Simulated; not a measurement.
# The 3-layer graphene (ABC) between two gates

How does the 3-layer graphene (ABC) take up charge from its gate?

Calculated with an electronic-structure code; plane-wave DFT, PBE-D3(BJ), built-in PAW.

## Step 1: Set-up

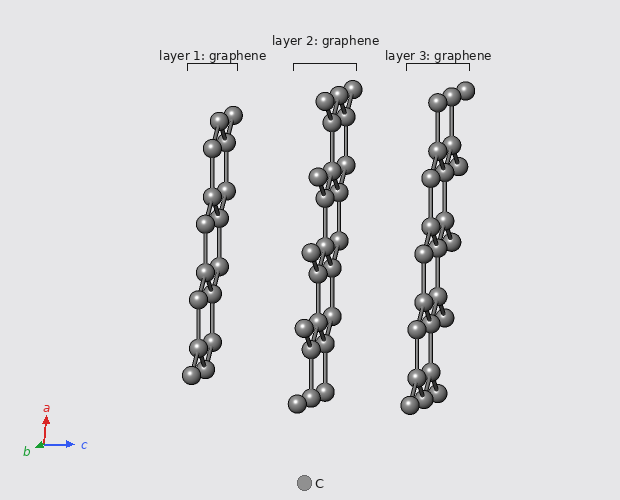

Start, viewed from the side, with the c axis across the page; carbon grey. 4×2×1 cells are drawn. Bonds to atoms that aren't drawn are left out. Some periodic images of atoms are drawn too.

The cell holds 6 atoms: 6 C. Its edges and angles: a = 2.467 Å, b = 2.467 Å, c = 44.400 Å, α = 90.0°, β = 90.0°, γ = 120.0°. Regions: layer 1: graphene, 2 atoms (2 C); layer 2: graphene, 2 atoms (2 C); layer 3: graphene, 2 atoms (2 C). Vacuum lies along c.

As a file:

```cif
data_structure
_symmetry_space_group_name_H-M 'P 1'
_symmetry_Int_Tables_number 1
_cell_length_a 2.4670
_cell_length_b 2.4670
_cell_length_c 44.4000
_cell_angle_alpha 90.000
_cell_angle_beta 90.000
_cell_angle_gamma 120.000
_cell_volume 234.02
loop_
_atom_site_label
_atom_site_type_symbol
_atom_site_fract_x
_atom_site_fract_y
_atom_site_fract_z
_atom_site_occupancy
C1 C 0.66667 0.33333 0.42455 1
C2 C 0.33333 0.66667 0.42455 1
C3 C 0.00000 0.00000 0.50000 1
C4 C 0.66667 0.33333 0.50000 1
C5 C 0.33333 0.66667 0.57545 1
C6 C 0.00000 0.00000 0.57545 1
```

## Step 2: Relaxation

The starting cell is a guess, so the in-plane lattice and the atoms are relaxed first, with the slab cut off from its images along the normal.

The input, input.yaml:

```yaml
crystal:
  lattice:
    - [2.467, 0.0, 0.0]
    - [-1.2335, 2.1364846711, 0.0]
    - [0.0, 0.0, 44.4000000018]
  atoms:
    - { symbol: C, position: [0.6666666667, 0.3333333333, 0.4245495495] }
    - { symbol: C, position: [0.3333333333, 0.6666666667, 0.4245495495] }
    - { symbol: C, position: [0.0, 0.0, 0.5] }
    - { symbol: C, position: [0.6666666667, 0.3333333333, 0.5] }
    - { symbol: C, position: [0.3333333333, 0.6666666667, 0.5754504505] }
    - { symbol: C, position: [0.0, 0.0, 0.5754504505] }
  periodic: [true, true, false]
kpoints:
  mp_grid: { grid: [18, 18, 1] }
hamiltonian:
  xc: pbe
  dispersion: d3bj
scf:
  occupations: { method: fermi_dirac, width: 0.05 }
  convergence: { dr2_threshold: 1.0e-09 }
relax:
  f_tol: 0.004
  max_steps: 90
  cell: {}
output:
  write_potential: true
  write_density: true
  volumetric_format: npy
```

Command:

```
$ dft run input.yaml --threads 4 --pin off --max-ram 12288MiB --backend cpu --events-out ev --progress --plain --runs-dir out
```

Numbers of over 12 decimals in the logs are rounded to 6 here.

What it wrote:

```text
Warning: relax.cell: scf.convergence.dr2_threshold = 1e-9 eV is looser than the 2.15138584985e-10 eV advised for a relaxation that steers and ends on the stress (1e-10 eV for each atom of the cell: 6, times the square of relax.cell.stress_2d_tol = 0.05 N/m over 16.7 Å (the atoms' height at the walk's start and 5 Å past either face), 2.994e-2 GPa, over a crystal's default 0.05). What an SCF threshold leaves in a stress goes as its square root, and in the free energy as the threshold itself, and one threshold admits the most on a small cell: [figures from the program's tests cut] Set scf.convergence.dr2_threshold to 2.15138584985e-10 eV or tighter. [rest of the remark cut]
Engine: dft, aarch64-unknown-linux-gnu
Pseudopotentials: kind: paw
Pseudopotential: C, paw, valence charge 4, recommended cutoff 420 eV (normal), C.paw
Functional definition: PBE
  parameter kappa = 0.804
  parameter beta = 0.066725
  exchange = pbe_x(kappa = kappa, mu = beta*pi^2/3)
  correlation = pbe_c(beta = beta)
Crystal: 6 atoms, lattice volume = 234.019 Å³
Basis set: ecut = 420 eV, 4403 PW (Γ), exchange–correlation on 36×36×600 points (8 copies of the dense FFT grid, shifted against one another)
Bands: 18, of which v1, the nominal top of the filled ones, is band 12 counted from 1 (11 counted from 0)
Symmetry: 12 space group operations
Space group: P-3m1 (ITA 164), of the structure as read, at distance tolerance 6.2e-5 Å
k-points: 37 of 324
Non-local potential: C, projectors of the file, l = 0: 2, l = 1: 2, l = 2: 1
PAW form: soft (Blöchl's): semilocal exchange-correlation on the pseudo side does not see the compensation charge
PAW one-centre angular grid: C, 110 points (default); XC on 64 Gauss nodes
Initial density: superposition of atomic densities (neutral atoms: chi_scale 0, normalization atom), corrected by the library's trained network
Initial wavefunctions: pseudopotential atomic-orbital guess
Functional: x = pbe(κ = 0.804, μ = 0.219515), c = pbe(β = 0.066725)
SCF iter   1: F=—  HF=-1506.388696 eV  |F-HF|=—  |Δ(HF+E_count)|=         —  Δρ=1.55e-3  dr2=6.18e-3  ethr=1.77e-3  ⟨swp⟩=13.9  Hψ=6120  notcnv=0
preconditioner: auto → LDOS  [metal: Δε(μ)=0.017 eV  Ē_g=14.994 eV  σ=0.050 eV  W_gap=0.08  n_scr=26 (ndim 8)  ℏωp=11.9 eV  f_vac=0.758  D(μ)=0.12/eV (n_scr^D=4)  β→1.0]
SCF iter   2: F=—  HF=-1506.389834 eV  |F-HF|=—  |Δ(HF+E_count)|=   1.14e-3  Δρ=6.86e-4  dr2=4.37e-3  ethr=2.58e-5  ⟨swp⟩=4.6  Hψ=2075  notcnv=0  defer=48
SCF iter   3: F=—  HF=-1506.388853 eV  |F-HF|=—  |Δ(HF+E_count)|=   9.81e-4  Δρ=3.12e-4  dr2=1.20e-3  ethr=1.82e-5  ⟨swp⟩=4.1  Hψ=1462  notcnv=0  defer=49
SCF iter   4: F=—  HF=-1506.388590 eV  |F-HF|=—  |Δ(HF+E_count)|=   2.63e-4  Δρ=8.31e-5  dr2=3.73e-5  ethr=4.98e-6  ⟨swp⟩=3.0  Hψ=1176  notcnv=0  defer=48
SCF iter   5: F=—  HF=-1506.388613 eV  |F-HF|=—  |Δ(HF+E_count)|=   2.39e-5  Δρ=1.68e-5  dr2=1.37e-6  ethr=1.55e-7  ⟨swp⟩=3.2  Hψ=1475  notcnv=0  defer=48
SCF iter   6: F=—  HF=-1506.388544 eV  |F-HF|=—  |Δ(HF+E_count)|=   6.91e-5  Δρ=4.76e-6  dr2=4.68e-8  ethr=5.69e-9  ⟨swp⟩=3.0  Hψ=1236  notcnv=0  defer=48
SCF iter   7: F=—  HF=-1506.388544 eV  |F-HF|=—  |Δ(HF+E_count)|=   4.67e-8  Δρ=2.05e-6  dr2=6.30e-9  ethr=1.95e-10  ⟨swp⟩=3.1  Hψ=1336  notcnv=0  defer=48
SCF iter   8: F=-1506.388544 eV  HF=-1506.388544 eV  |F-HF|=7.76e-10  |Δ(HF+E_count)|=   2.88e-8  Δρ=4.71e-7  dr2=3.07e-10  ethr=4.17e-12  ⟨swp⟩=10.7  Hψ=4628  notcnv=0
SCF 1 converged in 8 iterations: F = -1506.388544 eV  dr2 = 3.07e-10
  greatest PAW one-centre occupation: 0.672 electrons in one spin orbital (limit 2), on the C atom at site 5 (counted from 0), in its partial waves of l = 0
relax step   1: F+E_penalty+E_count = -1506.38854444 eV  Δ(F+E_penalty+E_count) = +0.000e0 eV  max|allowed force component| = 1.881e-2 eV/Å  Δτ_max = 0.0000 Å  P = -0.979 N/m  Ω = 234.019 Å³  fix = [c, alpha, beta]  reactions: c -0.000 N/m  (8 SCF iters, accepted)
Crystal: 6 atoms, lattice volume = 233.778 Å³
Initial density: handed on by an earlier stage of this run
Initial wavefunctions: those handed on with the density
iter 1 solved again at ethr=7.09e-4 eV; its pass at ethr=3.10e-3 eV (dr2=1.70e-1 eV) is discarded
SCF iter   1: F=—  HF=-1506.438165 eV  |F-HF|=—  |Δ(HF+E_count)|=         —  Δρ=9.25e-3  dr2=1.66e-1  ethr=7.09e-4  ⟨swp⟩=2.0  Hψ=5454  notcnv=0
preconditioner: auto → LDOS  [metal: Δε(μ)=0.014 eV  Ē_g=14.943 eV  σ=0.050 eV  W_gap=0.07  n_scr=26 (ndim 8)  ℏωp=11.9 eV  f_vac=0.756  D(μ)=0.13/eV (n_scr^D=4)  β→1.0]
SCF iter   2: F=—  HF=-1506.482450 eV  |F-HF|=—  |Δ(HF+E_count)|=   4.43e-2  Δρ=5.80e-3  dr2=3.39e-1  ethr=6.92e-4  ⟨swp⟩=5.4  Hψ=2380  notcnv=0  defer=32
SCF iter   3: F=—  HF=-1506.389144 eV  |F-HF|=—  |Δ(HF+E_count)|=   9.33e-2  Δρ=6.72e-4  dr2=7.62e-4  ethr=6.92e-4  ⟨swp⟩=4.6  Hψ=2071  notcnv=0  defer=47
SCF iter   4: F=—  HF=-1506.389223 eV  |F-HF|=—  |Δ(HF+E_count)|=   7.91e-5  Δρ=3.05e-4  dr2=1.96e-4  ethr=3.18e-6  ⟨swp⟩=3.3  Hψ=1668  notcnv=0  defer=46
SCF iter   5: F=—  HF=-1506.389177 eV  |F-HF|=—  |Δ(HF+E_count)|=   4.64e-5  Δρ=1.19e-4  dr2=1.88e-5  ethr=8.17e-7  ⟨swp⟩=2.3  Hψ=1076  notcnv=0  defer=46
SCF iter   6: F=—  HF=-1506.389284 eV  |F-HF|=—  |Δ(HF+E_count)|=   1.07e-4  Δρ=3.76e-5  dr2=2.00e-6  ethr=7.84e-8  ⟨swp⟩=2.8  Hψ=1233  notcnv=0  defer=46
SCF iter   7: F=—  HF=-1506.389216 eV  |F-HF|=—  |Δ(HF+E_count)|=   6.76e-5  Δρ=7.63e-6  dr2=1.80e-7  ethr=8.33e-9  ⟨swp⟩=2.5  Hψ=1185  notcnv=0  defer=46
SCF iter   8: F=—  HF=-1506.389216 eV  |F-HF|=—  |Δ(HF+E_count)|=   8.95e-8  Δρ=1.12e-6  dr2=3.44e-9  ethr=7.48e-10  ⟨swp⟩=3.2  Hψ=1211  notcnv=0  defer=46
SCF iter   9: F=-1506.389216 eV  HF=-1506.389216 eV  |F-HF|=3.72e-10  |Δ(HF+E_count)|=   1.84e-8  Δρ=1.95e-7  dr2=4.90e-11  ethr=4.17e-12  ⟨swp⟩=10.5  Hψ=4545  notcnv=0
SCF 2 converged in 9 iterations: F = -1506.389216 eV  dr2 = 4.90e-11
relax step   2: F+E_penalty+E_count = -1506.38921632 eV  Δ(F+E_penalty+E_count) = -6.719e-4 eV  max|allowed force component| = 8.771e-3 eV/Å  Δτ_max = 0.0635 Å  P = -0.258 N/m  Ω = 233.778 Å³  energy of the carried Pulay correction = +1.761e-4 eV  fix = [c, alpha, beta]  reactions: c -0.000 N/m  (9 SCF iters, accepted)
Crystal: 6 atoms, lattice volume = 233.695 Å³
iter 1 solved again at ethr=9.19e-5 eV; its pass at ethr=3.10e-3 eV (dr2=2.21e-2 eV) is discarded
SCF iter   1: F=—  HF=-1506.396193 eV  |F-HF|=—  |Δ(HF+E_count)|=         —  Δρ=3.41e-3  dr2=2.23e-2  ethr=9.19e-5  ⟨swp⟩=2.1  Hψ=4852  notcnv=0
preconditioner: auto → LDOS  [metal: Δε(μ)=0.015 eV  Ē_g=14.964 eV  σ=0.050 eV  W_gap=0.08  n_scr=26 (ndim 8)  ℏωp=11.9 eV  f_vac=0.758  D(μ)=0.12/eV (n_scr^D=4)  β→1.0]
SCF iter   2: F=—  HF=-1506.401860 eV  |F-HF|=—  |Δ(HF+E_count)|=   5.67e-3  Δρ=2.10e-3  dr2=4.60e-2  ethr=9.19e-5  ⟨swp⟩=4.3  Hψ=1968  notcnv=0  defer=13
SCF iter   3: F=—  HF=-1506.389504 eV  |F-HF|=—  |Δ(HF+E_count)|=   1.24e-2  Δρ=2.65e-4  dr2=1.83e-4  ethr=9.19e-5  ⟨swp⟩=3.8  Hψ=1583  notcnv=0  defer=49
SCF iter   4: F=—  HF=-1506.389471 eV  |F-HF|=—  |Δ(HF+E_count)|=   3.30e-5  Δρ=1.28e-4  dr2=4.16e-5  ethr=7.65e-7  ⟨swp⟩=3.5  Hψ=1536  notcnv=0  defer=49
SCF iter   5: F=—  HF=-1506.389557 eV  |F-HF|=—  |Δ(HF+E_count)|=   8.66e-5  Δρ=4.28e-5  dr2=2.04e-6  ethr=1.73e-7  ⟨swp⟩=3.0  Hψ=1142  notcnv=0  defer=49
SCF iter   6: F=—  HF=-1506.389488 eV  |F-HF|=—  |Δ(HF+E_count)|=   6.96e-5  Δρ=1.70e-5  dr2=3.75e-7  ethr=8.49e-9  ⟨swp⟩=2.5  Hψ=1222  notcnv=0  defer=49
SCF iter   7: F=—  HF=-1506.389488 eV  |F-HF|=—  |Δ(HF+E_count)|=   2.58e-7  Δρ=4.28e-6  dr2=2.15e-8  ethr=1.56e-9  ⟨swp⟩=2.8  Hψ=1196  notcnv=0  defer=49
SCF iter   8: F=-1506.389488 eV  HF=-1506.389488 eV  |F-HF|=6.16e-9  |Δ(HF+E_count)|=   9.17e-8  Δρ=8.11e-7  dr2=8.69e-10  ethr=4.17e-12  ⟨swp⟩=9.3  Hψ=5242  notcnv=0
SCF 3 converged in 8 iterations: F = -1506.389488 eV  dr2 = 8.69e-10
  greatest PAW one-centre occupation: 0.673 electrons in one spin orbital (limit 2), on the C atom at site 5 (counted from 0), in its partial waves of l = 0
relax step   3: F+E_penalty+E_count = -1506.38948815 eV  Δ(F+E_penalty+E_count) = -2.718e-4 eV  max|allowed force component| = 8.255e-4 eV/Å  Δτ_max = 0.0234 Å  P = -0.040 N/m  Ω = 233.695 Å³  energy of the carried Pulay correction = +2.362e-4 eV  fix = [c, alpha, beta]  reactions: c -0.000 N/m  (8 SCF iters, accepted)
Initial wavefunctions: pseudopotential atomic-orbital guess (no wavefunctions were taken with the density)
iter 1 solved again at ethr=3.00e-7 eV; its pass at ethr=3.10e-3 eV (dr2=7.19e-5 eV) is discarded
SCF iter   1: F=—  HF=-1506.389317 eV  |F-HF|=—  |Δ(HF+E_count)|=         —  Δρ=2.85e-6  dr2=3.02e-9  ethr=3.00e-7  ⟨swp⟩=5.4  Hψ=8984  notcnv=0
eigensolver tolerance schedule: the retry pair's looser diagonalisation over-reported the residual by 23797.53 of it (diagonalisation noise at an unbounded share of the residual, at the tolerance the schedule requests for it); recorded, not acted on — ethr = c·dr2/N_el stays at c = 1.0e-1
preconditioner: auto → LDOS  [metal: Δε(μ)=0.015 eV  Ē_g=14.953 eV  σ=0.050 eV  W_gap=0.08  n_scr=26 (ndim 8)  ℏωp=11.9 eV  f_vac=0.758  D(μ)=0.12/eV (n_scr^D=4)  β→1.0]
SCF iter   2: F=—  HF=-1506.389342 eV  |F-HF|=—  |Δ(HF+E_count)|=   2.48e-5  Δρ=1.06e-6  dr2=1.86e-9  ethr=1.26e-11  ⟨swp⟩=5.3  Hψ=2261  notcnv=0
SCF iter   3: F=-1506.389342 eV  HF=-1506.389342 eV  |F-HF|=1.10e-10  |Δ(HF+E_count)|=   2.21e-9  Δρ=5.98e-7  dr2=6.94e-10  ethr=4.17e-12  ⟨swp⟩=15.6  Hψ=5932  notcnv=0
SCF 4 converged in 3 iterations: F = -1506.389342 eV  dr2 = 6.94e-10
relax step   4: F+E_penalty+E_count = -1506.38934173 eV  Δ(F+E_penalty+E_count) = +1.464e-4 eV  max|allowed force component| = 8.257e-4 eV/Å  Δτ_max = 0.0000 Å  P = -0.047 N/m  Ω = 233.695 Å³  fix = [c, alpha, beta]  reactions: c -0.000 N/m  stress off target by 4.73e-2 N/m on what of the cell is left free  SCF on the basis re-selected at this cell (its energy is not comparable with the rows above)  (3 SCF iters)
basis re-selected at this cell: Δ(F+E_penalty+E_count) = +1.464e-4 eV, ΔP = -0.007 N/m vs the last step (what re-selecting the basis moved, of the pressure what is left beyond the Pulay correction that the steps carried, after the strain that the cell walked since its last selection, with what the two solves' SCF thresholds leave and, on support functions, any second-order correction that the steps lacked; it is no m [...]
WARN: The output density's exchange-correlation potential varies sharply where the density is thin. Do not read a vacuum level from v_tot or v_xc, or from such a field of the output density. On a cell that repeats whose density bears no net charge and no dipole along the vacuum's axis use v_es (v_loc + v_h of the components); under efield.dipole_correction with no amplitude use v_es + v_field, which holds any externa [...]
SCF converged after 3 iterations
Free energy (F): -1506.389342 eV
Harris-Foulkes:  -1506.389342 eV  (|F-HF|=1.10e-10)
Internal energy: -1506.388457 eV  (E = F + TS)
E sigma→0 (E₀):  -1506.388899 eV
Entropy (-TS):   -0.000885 eV (-0.147 meV/atom)
Fermi energy:    -4.275785 eV
--- Per-component energies (eV) ---
  E_band       = -321.990864
  E_kinetic    = 545.392433
  E_local      = -78869.147118  (includes V_loc(G=0)·N_el)
  E_nonlocal   = 163.797980
  E_hartree    = 39117.672030
  E_xc         = -287.989066
  E_vxc        = -356.558643  (∫ρ·V_xc dr)
  E_paw        = -596.061283  (= ΣΔE_a)
  E_vpaw       = -40.817889  (= ΣTr[D̂ρ^β])
  E_aug_tail   = 0.000045  (compensation charges beyond the density's cutoff)
  E_ewald      = 38420.728364
  E_disp       = -0.781843  (pairwise vdW)
  E_smearing   = -0.000885  (= −TS)
  E_closure    = 0.000000  (closes the sum)
  Σ components = -1506.389342   (vs F -1506.389342, Δ=0.00e0)
--- Forces (eV/Å), atoms counted from 1 ---
  atom   1  C     -0.00000000    -0.00000000    -0.00005437
  atom   2  C      0.00000000     0.00000000     0.00076324
  atom   3  C     -0.00000000    -0.00000000    -0.00082569
  atom   4  C      0.00000000     0.00000000     0.00082569
  atom   5  C     -0.00000000    -0.00000000    -0.00076324
  atom   6  C      0.00000000     0.00000000     0.00005437
  max |Σ_I F_I| component: 7.40e-17 eV/Å
--- 2D stress c σ (N/m, compression-positive) ---
       -0.047330      -0.000000      -0.000000
       -0.000000      -0.047330      -0.000000
       -0.000000      -0.000000      -0.000000
  P = ½ c Tr σ = -0.0473 N/m
--- Band table (eV; the first three rows and the last of 37) ---
  k-point 0: bands = [... 8 lower, -7.3054, -7.3054, -7.3010, -7.3010, -0.7808, -0.6122, 0.2002, 0.2435, ... 2 higher]
  k-point 1: bands = [... 8 lower, -7.5968, -7.4709, -7.4622, -7.4560, -0.6829, -0.5132, 0.3012, 0.3449, ... 2 higher]
  k-point 2: bands = [... 8 lower, -8.4102, -7.8903, -7.8786, -7.8695, -0.3891, -0.2162, 0.6041, 0.6492, ... 2 higher]
  k-point 36: bands = [... 8 lower, -14.8342, -4.5952, -4.5952, -4.2833, -4.2682, -3.9620, -3.9620, 6.2533, ... 2 higher]
  the weakly bound empty levels are not read free of the cell's end (no_gap_told)
--- Relaxed structure (3 steps of the walk, 3 accepted, 1 SCFs on fresh bases) ---
  F+E_penalty+E_count = -1506.38934173 eV   max|allowed force component| = 8.257e-4 eV/Å   (the final SCF, on the basis selected at the relaxed cell)
  cell:  # Å, volume = 233.6955 Å³
    - [2.465292, 0.0, 0]
    - [-1.232646, 2.135006, 0]
    - [0, 0, 44.4000000018]
  atoms:
    - { symbol: C, position: [0.666667, 0.333333, 0.423658] }
    - { symbol: C, position: [0.333333, 0.666667, 0.423646] }
    - { symbol: C, position: [0, 0, 0.500012] }
    - { symbol: C, position: [0.666667, 0.333333, 0.499988] }
    - { symbol: C, position: [0.333333, 0.666667, 0.576354] }
    - { symbol: C, position: [1.1875489342682947e-18, 0, 0.576342] }
```

The job ended after 9.1 s (4 threads of Arm Neoverse V2, shared host; peak memory 0.59 GiB).

Relaxation path:

| step | energy less that of the first step (eV) | largest force component (eV/Å) | volume (Å³) |
| --- | --- | --- | --- |
| 1 | 0.0000 | 0.0188 | 234.02 |
| 2 | -0.0007 | 0.0088 | 233.78 |
| 3 | -0.0009 | 0.0008 | 233.70 |
| 4* | -0.0008 | 0.0008 | 233.70 |

Relaxation steps marked * repeat the geometry before them on a plane-wave basis chosen anew for their cell, so energy and pressure can jump there.

The run keeps the 12 symmetry operations that it works with, so distortions that break them were not tested.

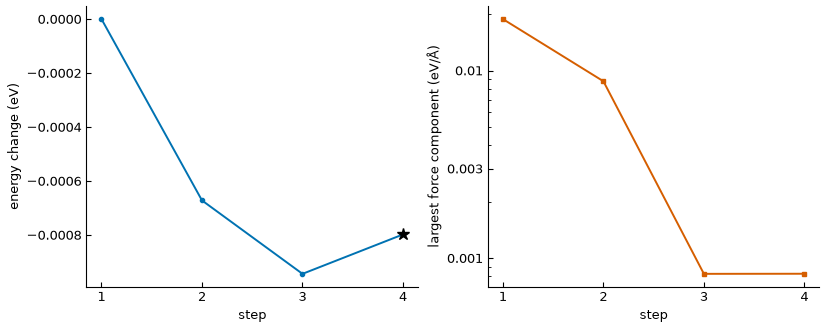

Energy and largest force along the relaxation. Stars mark steps on a basis chosen anew.

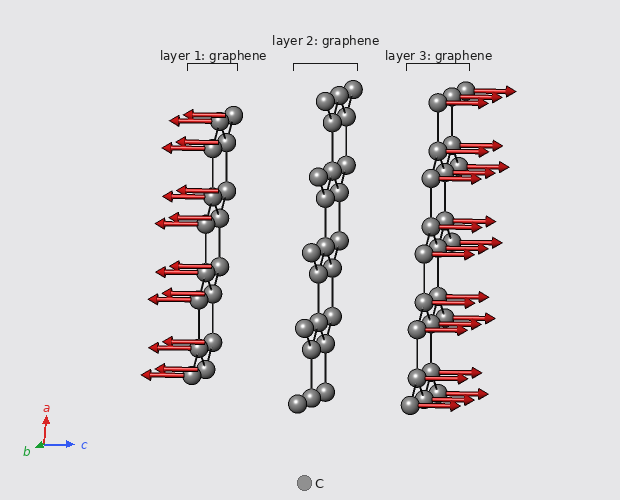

Displacements in the relaxation, exaggerated, measured against the changing cell; the longest in the cell stands for 0.04 Å. Bonds to atoms that aren't drawn are left out. 4×2×1 cells are drawn. Some periodic images of atoms are drawn too.

| cell as run | before | after | change |
| --- | --- | --- | --- |
| a (Å) | 2.467 | 2.465 | -0.1 % |
| b (Å) | 2.467 | 2.465 | -0.1 % |

The atoms that moved most (Å, along periodic axes as changes of fractional coordinates times the final cell, across vacuum about the mean position):

| atom | dx | dy | dz | length |
| --- | --- | --- | --- | --- |
| C2 | 0.000 | 0.000 | -0.040 | 0.040 |
| C5 | 0.000 | 0.000 | 0.040 | 0.040 |
| C6 | 0.000 | 0.000 | 0.040 | 0.040 |
| C1 | 0.000 | 0.000 | -0.040 | 0.040 |

This step gave:

* energy at zero smearing: -1506.3889 eV

The lattice constant a goes from 2.467 to 2.465 Å.

(Continued in part 2 of 3.)

[Logs are printed without paths, hosts, clocks, repeated set-up lines and the standing remarks that a program may print on its own settings, such as how far it seeks lower states.]

[Hosts, paths, dates, database ids (printed as entryN), source tags and the programs' standing remarks are cut or masked in the printed files.]

[Maps of the electrostatic potential energy from the program leave out the sawtooth potential of an applied field or a dipole correction, so their vacuum need not be flat; planar profiles and work functions include it.]
